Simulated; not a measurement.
# Geometry relaxation of Ti3N3Cl (part 3 of 3)

Ti3N3Cl (slab, 7 atoms in the cell); DFT PBE, scalar-relativistic, plane waves, PAW, PAW set soft_1, no spin polarisation; cutoff 420 eV, 9×9×1 k-mesh, Gaussian smearing of 0.1 eV. The structure derives from an entry of the Crystallography Open Database. The input holds or restrains some coordinates.

Geometry of the input (Å; fractional positions):
```
3.0029  0.0000  0.0000
0.0000  3.0029  0.0000
0.0000  0.0000  19.7585
Ti 0.5000  0.5000  0.2024
N  0.0000  0.0000  0.2024
Ti 0.0000  0.0000  0.3072
N  0.5000  0.5000  0.3056
Ti 0.5000  0.5000  0.4077
N  0.0000  0.0000  0.4180
Cl 0.0000  0.0000  0.5060
```

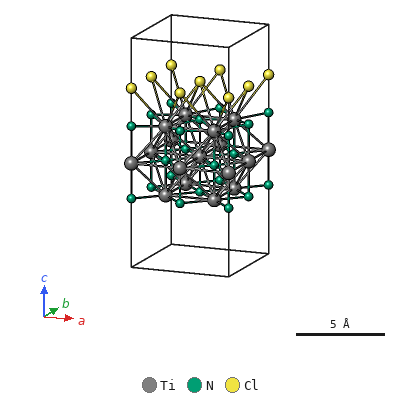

Figure 1. The geometry at step 4 of the log (ball-and-stick view of the 2 × 2 repeat of the cell, with the vacuum cut short, seen slightly off an axis).

### Output, continued
```
SCF iter   1: F=—  HF=-9738.980250 eV  |F-HF|=—  |Δ(HF+E_count)|=         —  Δρ=5.20e-3  dr2=1.01e-1  ethr=1.05e-3  p=-0.264 e·Å  D=-2.68e-1 V/Å  ΔV_dip=5.30 eV  dr2_dipole=5.24e-2  V_vac-E_F(+/−)=7.53/2.22 eV  ⟨swp⟩=2.7  Hψ=1003  notcnv=0  defer=14
efield: sawtooth ramp at fractional position 0.8342 (handed on by an earlier solve), width 0.0400; the density the first Hamiltonian is built on has a dipole p = -0.264 e·Å; the dipole correction subtracts the counter field D = -2.68e-1 V/Å, which shifts the + side's vacuum level by +5.30 eV against the − side's; the planar-averaged density in the ramp window peaks in size at 5.5e-6 e/Å³
preconditioner: auto → LDOS  [insulator: Δε(μ)=0.111 eV  Ē_g=7.567 eV  σ=0.100 eV  W_gap=0.53  n_scr=34 (ndim 8)  ℏωp=16.2 eV  f_vac=0.473  D(μ)=4.49/eV (n_scr^D=24)  ε∞_Penn≈5.6  β→1.0]
SCF iter   2: F=—  HF=-9738.974900 eV  |F-HF|=—  |Δ(HF+E_count)|=   5.35e-3  Δρ=1.69e-3  dr2=6.12e-3  ethr=1.75e-4  p=-0.265 e·Å  D=-2.69e-1 V/Å  ΔV_dip=5.32 eV  dr2_dipole=2.32e-7  V_vac-E_F(+/−)=7.57/2.25 eV  ⟨swp⟩=2.5  Hψ=887  notcnv=0  defer=15
SCF iter   3: F=—  HF=-9738.973999 eV  |F-HF|=—  |Δ(HF+E_count)|=   9.01e-4  Δρ=1.04e-3  dr2=3.02e-3  ethr=1.05e-5  p=-0.269 e·Å  D=-2.73e-1 V/Å  ΔV_dip=5.39 eV  dr2_dipole=1.39e-4  V_vac-E_F(+/−)=7.65/2.26 eV  ⟨swp⟩=3.8  Hψ=841  notcnv=0  defer=15
SCF iter   4: F=—  HF=-9738.973358 eV  |F-HF|=—  |Δ(HF+E_count)|=   6.41e-4  Δρ=3.59e-4  dr2=3.06e-4  ethr=5.20e-6  p=-0.267 e·Å  D=-2.71e-1 V/Å  ΔV_dip=5.35 eV  dr2_dipole=1.10e-5  V_vac-E_F(+/−)=7.61/2.26 eV  ⟨swp⟩=2.6  Hψ=747  notcnv=0  defer=15
SCF iter   5: F=—  HF=-9738.973276 eV  |F-HF|=—  |Δ(HF+E_count)|=   8.11e-5  Δρ=1.08e-4  dr2=2.55e-5  ethr=5.28e-7  p=-0.266 e·Å  D=-2.70e-1 V/Å  ΔV_dip=5.34 eV  dr2_dipole=8.04e-8  V_vac-E_F(+/−)=7.60/2.26 eV  ⟨swp⟩=3.0  Hψ=802  notcnv=0  defer=15
SCF iter   6: F=-9738.973273 eV  HF=-9738.973273 eV  |F-HF|=3.15e-7  |Δ(HF+E_count)|=   3.62e-6  Δρ=2.01e-5  dr2=1.23e-6  ethr=3.06e-8  p=-0.266 e·Å  D=-2.70e-1 V/Å  ΔV_dip=5.33 eV  dr2_dipole=9.72e-8  V_vac-E_F(+/−)=7.60/2.27 eV  ⟨swp⟩=12.7  Hψ=2710  notcnv=0
SCF 8 converged in 6 iterations: F = -9738.973273 eV  dr2 = 1.23e-6
relax step   8: F+E_penalty+E_count = -9738.97327252 eV  Δ(F+E_penalty+E_count) = -3.409e-2 eV  max|allowed force component| = 7.613e-2 eV/Å  Δτ_max = 0.1934 Å  (6 SCF iters, dr2 threshold 1.78e-5 eV, accepted)
SCF iter   1: F=—  HF=-9738.978893 eV  |F-HF|=—  |Δ(HF+E_count)|=         —  Δρ=2.67e-3  dr2=2.12e-2  ethr=3.97e-4  p=-0.266 e·Å  D=-2.70e-1 V/Å  ΔV_dip=5.33 eV  dr2_dipole=1.06e-2  V_vac-E_F(+/−)=7.59/2.25 eV  ⟨swp⟩=2.1  Hψ=889  notcnv=0  defer=9
efield: sawtooth ramp at fractional position 0.8342 (handed on by an earlier solve), width 0.0400; the density the first Hamiltonian is built on has a dipole p = -0.266 e·Å; the dipole correction subtracts the counter field D = -2.70e-1 V/Å, which shifts the + side's vacuum level by +5.33 eV against the − side's; the planar-averaged density in the ramp window peaks in size at 6.3e-6 e/Å³
preconditioner: auto → LDOS  [metal: Δε(μ)=0.103 eV  Ē_g=7.561 eV  σ=0.100 eV  W_gap=0.50  n_scr=34 (ndim 8)  ℏωp=16.2 eV  f_vac=0.469  D(μ)=4.49/eV (n_scr^D=24)  β→1.0]
SCF iter   2: F=—  HF=-9738.977456 eV  |F-HF|=—  |Δ(HF+E_count)|=   1.44e-3  Δρ=9.47e-4  dr2=2.02e-3  ethr=3.65e-5  p=-0.265 e·Å  D=-2.69e-1 V/Å  ΔV_dip=5.32 eV  dr2_dipole=6.57e-5  V_vac-E_F(+/−)=7.59/2.27 eV  ⟨swp⟩=3.0  Hψ=901  notcnv=0  defer=9
SCF iter   3: F=—  HF=-9738.976911 eV  |F-HF|=—  |Δ(HF+E_count)|=   5.45e-4  Δρ=3.69e-4  dr2=4.36e-4  ethr=3.48e-6  p=-0.267 e·Å  D=-2.72e-1 V/Å  ΔV_dip=5.37 eV  dr2_dipole=8.79e-5  V_vac-E_F(+/−)=7.64/2.27 eV  ⟨swp⟩=3.0  Hψ=808  notcnv=0  defer=9
SCF iter   4: F=—  HF=-9738.976820 eV  |F-HF|=—  |Δ(HF+E_count)|=   9.15e-5  Δρ=8.42e-5  dr2=1.88e-5  ethr=7.51e-7  p=-0.266 e·Å  D=-2.71e-1 V/Å  ΔV_dip=5.35 eV  dr2_dipole=5.41e-6  V_vac-E_F(+/−)=7.62/2.27 eV  ⟨swp⟩=3.0  Hψ=786  notcnv=0  defer=9
SCF iter   5: F=—  HF=-9738.976972 eV  |F-HF|=—  |Δ(HF+E_count)|=   1.53e-4  Δρ=2.62e-5  dr2=1.52e-6  ethr=3.24e-8  p=-0.266 e·Å  D=-2.70e-1 V/Å  ΔV_dip=5.34 eV  dr2_dipole=2.74e-8  V_vac-E_F(+/−)=7.62/2.27 eV  ⟨swp⟩=3.0  Hψ=821  notcnv=0  defer=9
SCF iter   6: F=—  HF=-9738.976972 eV  |F-HF|=—  |Δ(HF+E_count)|=   4.23e-8  Δρ=6.23e-6  dr2=2.02e-7  ethr=2.63e-9  p=-0.266 e·Å  D=-2.70e-1 V/Å  ΔV_dip=5.34 eV  dr2_dipole=3.05e-8  V_vac-E_F(+/−)=7.62/2.28 eV  ⟨swp⟩=3.0  Hψ=957  notcnv=0  defer=9
SCF iter   7: F=-9738.976972 eV  HF=-9738.976972 eV  |F-HF|=5.50e-8  |Δ(HF+E_count)|=   3.33e-8  Δρ=4.60e-6  dr2=6.20e-8  ethr=1.72e-10  p=-0.266 e·Å  D=-2.70e-1 V/Å  ΔV_dip=5.34 eV  dr2_dipole=1.02e-8  V_vac-E_F(+/−)=7.62/2.28 eV  ⟨swp⟩=11.2  Hψ=2631  notcnv=0
SCF 9 converged in 7 iterations: F = -9738.976972 eV  dr2 = 6.20e-8
relax step   9: F+E_penalty+E_count = -9738.97697220 eV  Δ(F+E_penalty+E_count) = -3.700e-3 eV  max|allowed force component| = 7.477e-3 eV/Å  Δτ_max = 0.0923 Å  (7 SCF iters, accepted)
SCF converged after 7 iterations
Free energy (F): -9738.976972 eV
Harris-Foulkes:  -9738.976972 eV  (|F-HF|=5.50e-8)
Internal energy: -9738.954501 eV  (E = F + TS)
E sigma→0 (E₀):  -9738.965737 eV
Entropy (-TS):   -0.022471 eV (-3.210 meV/atom)
Fermi energy:    3.279871 eV
Dipole field:    D = -0.270054 V/Å  (p = -0.265896 e·Å, saw-weighted, corrected)
Work function:   Φ+ = 7.6142 eV   Φ− = 2.2783 eV
Levels:          The Fermi level and band energies are counted from a zero that moves with the ramp; work functions are not
--- Per-component energies (eV) ---
  E_band       = -984.993987
  E_kinetic    = 1373.752062
  E_local      = -42785.183703  (includes V_loc(G=0)·N_el)
  E_nonlocal   = 315.425723
  E_hartree    = 20736.781547
  E_xc         = -634.372381
  E_vxc        = -779.157509  (∫ρ·V_xc dr)
  E_paw        = -4165.801973  (= ΣΔE_a)
  E_vpaw       = -578.804677  (= ΣTr[D̂ρ^β])
  E_aug_tail   = 0.002419  (compensation charges beyond the density's cutoff)
  E_efield     = 0.035903  (sawtooth field / dipole correction)
  E_vefield    = -4.612751  (∫n·V_field dr)
  E_ewald      = 15420.405900
  E_smearing   = -0.022471  (= −TS)
  E_closure    = -0.000000  (closes the sum)
  Σ components = -9738.976972   (vs F -9738.976972, Δ=0.00e0)
--- Forces (eV/Å), atoms counted from 1 ---
  atom   1  Ti     0.00000000     0.00000000     1.83287944
  atom   2  N      0.00000000     0.00000000    -1.79428073
  atom   3  Ti     0.00000000     0.00000000    -0.01858552
  atom   4  N     -0.00000000     0.00000000    -0.07845563
  atom   5  Ti     0.00000000     0.00000000     1.29656202
  atom   6  N      0.00000000     0.00000000    -1.24563958
  atom   7  Cl     0.00000000     0.00000000     0.00747696
  max |Σ_I F_I| component: 4.30e-5 eV/Å
--- Band table (eV; the first three rows and the last of 15) ---
  k-point 0: bands = ["-54.6696", "-54.5412", "-54.2925", "-31.1544", "-30.9818", "-30.7618", "-30.7618", "-30.6445", "-30.6445", "-30.4982", "-30.4683", "-30.4683", "-13.4794", "-12.2557", "-11.8293", "-11.0001", "-2.6438", "-1.4609", "-0.4009", "-0.2725", "-0.2725", "0.4762", "0.8026", "0.8026", "1.4482", "1.4482", "1.4492", "1.5406", "2.5585", "3.3109", "3.3151", "3.3151", "3.5146", "3.5146", "3.9855", "4.4607"]
  k-point 1: bands = ["-54.6655", "-54.5367", "-54.2901", "-31.1499", "-30.9897", "-30.8005", "-30.7545", "-30.6971", "-30.6370", "-30.5041", "-30.4773", "-30.4675", "-13.3346", "-12.1339", "-11.7037", "-10.9181", "-2.6793", "-1.6827", "-0.9524", "-0.6324", "-0.4643", "-0.0547", "0.3151", "0.3804", "0.8881", "1.4749", "1.5333", "2.2838", "2.9025", "3.0285", "3.3193", "3.3241", "3.5472", "3.5575", "4.4030", "4.8512"]
  k-point 2: bands = ["-54.6550", "-54.5252", "-54.2839", "-31.1471", "-31.0150", "-30.8958", "-30.7979", "-30.7361", "-30.6169", "-30.5786", "-30.4663", "-30.4583", "-12.9432", "-11.8141", "-11.3659", "-10.6983", "-2.8547", "-2.6596", "-1.3578", "-1.3529", "-1.2618", "-0.8185", "-0.5569", "-0.4916", "-0.0219", "1.5775", "1.6966", "2.6232", "3.2076", "3.4548", "3.5053", "3.6823", "3.7560", "4.0624", "4.6141", "4.9547"]
  k-point 14: bands = ["-54.6059", "-54.4740", "-54.2416", "-31.0705", "-31.0411", "-31.0304", "-30.9235", "-30.9115", "-30.8725", "-30.6802", "-30.6788", "-30.5212", "-12.5214", "-11.6674", "-11.0715", "-9.5397", "-2.7267", "-2.5658", "-1.9172", "-1.3189", "-1.2822", "-0.7068", "-0.4035", "-0.3434", "0.5686", "0.6437", "0.6864", "1.3804", "1.7917", "2.7477", "3.8264", "3.8396", "4.6573", "5.5739", "5.6485", "5.6635"]
--- Relaxed structure (9 steps of the walk, 9 accepted, 0 SCFs on fresh bases) ---
  F+E_penalty+E_count = -9738.97697220 eV   max|allowed force component| = 7.477e-3 eV/Å
  atoms:
    - { symbol: Ti, position: [0.5, 0.5, 0.2024445736] }
    - { symbol: N, position: [0.0, 0.0, 0.2024445736] }
    - { symbol: Ti, position: [0.0, 0.0, 0.3072496201] }
    - { symbol: N, position: [0.5, 0.5, 0.3055678856] }
    - { symbol: Ti, position: [0.5, 0.5, 0.4076776418] }
    - { symbol: N, position: [0.0, 0.0, 0.41797185080000004] }
    - { symbol: Cl, position: [0.0, 0.0, 0.5756562449610438] }
```

### Trajectory as extended XYZ (Å, eV, eV/Å), 9 frames, from step=1 to step=9
```
7
Lattice="3.0029 0.0000 0.0000 0.0000 3.0029 0.0000 0.0000 0.0000 19.7585" Properties=species:S:1:pos:R:3:forces:R:3 step=1 energy=-9737.25081
Ti    1.5014    1.5014    4.0000    0.0000   0.0000   1.3907
N     0.0000    0.0000    4.0000    0.0000   0.0000  -0.9920
Ti    0.0000    0.0000    6.0708    0.0000   0.0000  -1.3566
N     1.5014    1.5014    6.0376    0.0000   0.0000  -0.2524
Ti    1.5014    1.5014    8.0551    0.0000   0.0000  -1.3106
N     0.0000    0.0000    8.2585    0.0000   0.0000  -2.4850
Cl    0.0000    0.0000    9.9985    0.0000   0.0000   5.0059
7
Lattice="3.0029 0.0000 0.0000 0.0000 3.0029 0.0000 0.0000 0.0000 19.7585" Properties=species:S:1:pos:R:3:forces:R:3 step=2 energy=-9737.64828
Ti    1.5014    1.5014    4.0000    0.0000   0.0000   1.3696
N     0.0000    0.0000    4.0000    0.0000   0.0000  -1.0016
Ti    0.0000    0.0000    6.0708    0.0000   0.0000  -1.2685
N     1.5014    1.5014    6.0376    0.0000   0.0000  -0.3115
Ti    1.5014    1.5014    8.0551    0.0000   0.0000  -0.5669
N     0.0000    0.0000    8.2585    0.0000   0.0000  -2.0898
Cl    0.0000    0.0000   10.0884    0.0000   0.0000   3.8668
7
Lattice="3.0029 0.0000 0.0000 0.0000 3.0029 0.0000 0.0000 0.0000 19.7585" Properties=species:S:1:pos:R:3:forces:R:3 step=3 energy=-9738.20912
Ti    1.5014    1.5014    4.0000    0.0000   0.0000   1.4085
N     0.0000    0.0000    4.0000    0.0000   0.0000  -1.1225
Ti    0.0000    0.0000    6.0708    0.0000   0.0000  -0.9342
N     1.5014    1.5014    6.0376    0.0000   0.0000  -0.3916
Ti    1.5014    1.5014    8.0551    0.0000   0.0000   0.8643
N     0.0000    0.0000    8.2585    0.0000   0.0000  -1.6869
Cl    0.0000    0.0000   10.2884    0.0000   0.0000   1.8627
7
Lattice="3.0029 0.0000 0.0000 0.0000 3.0029 0.0000 0.0000 0.0000 19.7585" Properties=species:S:1:pos:R:3:forces:R:3 step=4 energy=-9738.50580
Ti    1.5014    1.5014    4.0000    0.0000   0.0000   1.6101
N     0.0000    0.0000    4.0000    0.0000   0.0000  -1.4006
Ti    0.0000    0.0000    6.0708    0.0000   0.0000  -0.5702
N     1.5014    1.5014    6.0376    0.0000   0.0000  -0.3632
Ti    1.5014    1.5014    8.0551    0.0000   0.0000   1.3669
N     0.0000    0.0000    8.2585    0.0000   0.0000  -1.8572
Cl    0.0000    0.0000   10.4884    0.0000   0.0000   1.2134
7
Lattice="3.0029 0.0000 0.0000 0.0000 3.0029 0.0000 0.0000 0.0000 19.7585" Properties=species:S:1:pos:R:3:forces:R:3 step=5 energy=-9738.69371
Ti    1.5014    1.5014    4.0000    0.0000   0.0000   1.7316
N     0.0000    0.0000    4.0000    0.0000   0.0000  -1.6044
Ti    0.0000    0.0000    6.0708    0.0000   0.0000  -0.3249
N     1.5014    1.5014    6.0376    0.0000   0.0000  -0.2706
Ti    1.5014    1.5014    8.0551    0.0000   0.0000   1.5426
N     0.0000    0.0000    8.2585    0.0000   0.0000  -1.8720
Cl    0.0000    0.0000   10.6884    0.0000   0.0000   0.7966
7
Lattice="3.0029 0.0000 0.0000 0.0000 3.0029 0.0000 0.0000 0.0000 19.7585" Properties=species:S:1:pos:R:3:forces:R:3 step=6 energy=-9738.84597
Ti    1.5014    1.5014    4.0000    0.0000   0.0000   1.7756
N     0.0000    0.0000    4.0000    0.0000   0.0000  -1.7298
Ti    0.0000    0.0000    6.0708    0.0000   0.0000  -0.1660
N     1.5014    1.5014    6.0376    0.0000   0.0000  -0.1829
Ti    1.5014    1.5014    8.0551    0.0000   0.0000   1.5692
N     0.0000    0.0000    8.2585    0.0000   0.0000  -1.9214
Cl    0.0000    0.0000   10.8884    0.0000   0.0000   0.6554
7
Lattice="3.0029 0.0000 0.0000 0.0000 3.0029 0.0000 0.0000 0.0000 19.7585" Properties=species:S:1:pos:R:3:forces:R:3 step=7 energy=-9738.93918
Ti    1.5014    1.5014    4.0000    0.0000   0.0000   1.8162
N     0.0000    0.0000    4.0000    0.0000   0.0000  -1.7794
Ti    0.0000    0.0000    6.0708    0.0000   0.0000  -0.0781
N     1.5014    1.5014    6.0376    0.0000   0.0000  -0.1254
Ti    1.5014    1.5014    8.0551    0.0000   0.0000   1.4709
N     0.0000    0.0000    8.2585    0.0000   0.0000  -1.5999
Cl    0.0000    0.0000   11.0884    0.0000   0.0000   0.2955
7
Lattice="3.0029 0.0000 0.0000 0.0000 3.0029 0.0000 0.0000 0.0000 19.7585" Properties=species:S:1:pos:R:3:forces:R:3 step=8 energy=-9738.97327
Ti    1.5014    1.5014    4.0000    0.0000   0.0000   1.8293
N     0.0000    0.0000    4.0000    0.0000   0.0000  -1.7925
Ti    0.0000    0.0000    6.0708    0.0000   0.0000  -0.0325
N     1.5014    1.5014    6.0376    0.0000   0.0000  -0.0908
Ti    1.5014    1.5014    8.0551    0.0000   0.0000   1.3550
N     0.0000    0.0000    8.2585    0.0000   0.0000  -1.3446
Cl    0.0000    0.0000   11.2818    0.0000   0.0000   0.0761
7
Lattice="3.0029 0.0000 0.0000 0.0000 3.0029 0.0000 0.0000 0.0000 19.7585" Properties=species:S:1:pos:R:3:forces:R:3 step=9 energy=-9738.97697
Ti    1.5014    1.5014    4.0000    0.0000   0.0000   1.8329
N     0.0000    0.0000    4.0000    0.0000   0.0000  -1.7943
Ti    0.0000    0.0000    6.0708    0.0000   0.0000  -0.0186
N     1.5014    1.5014    6.0376    0.0000   0.0000  -0.0785
Ti    1.5014    1.5014    8.0551    0.0000   0.0000   1.2966
N     0.0000    0.0000    8.2585    0.0000   0.0000  -1.2456
Cl    0.0000    0.0000   11.3741    0.0000   0.0000   0.0075
```

### Key numbers

- outcome: converged under the restraints of the input
- electrons treated: 58
- free energy: −9738.9770 eV
- work function, top face: 7.61 eV
- work function, bottom face: 2.28 eV
- Fermi energy: 3.280 eV
- gap on the k-point mesh: none (metallic)
- final volume: 178.17 Å³
- work function (upper face): 7.61 eV
- largest force (length of the vector) at the end, held atoms and coordinates included: 1.833 eV/Å
- hardware: 2 threads of Arm Neoverse V1, 24 GiB of memory available, shared host
- wall time: 52 s (CPU time 1.7 min)
- peak memory: 0.44 GiB
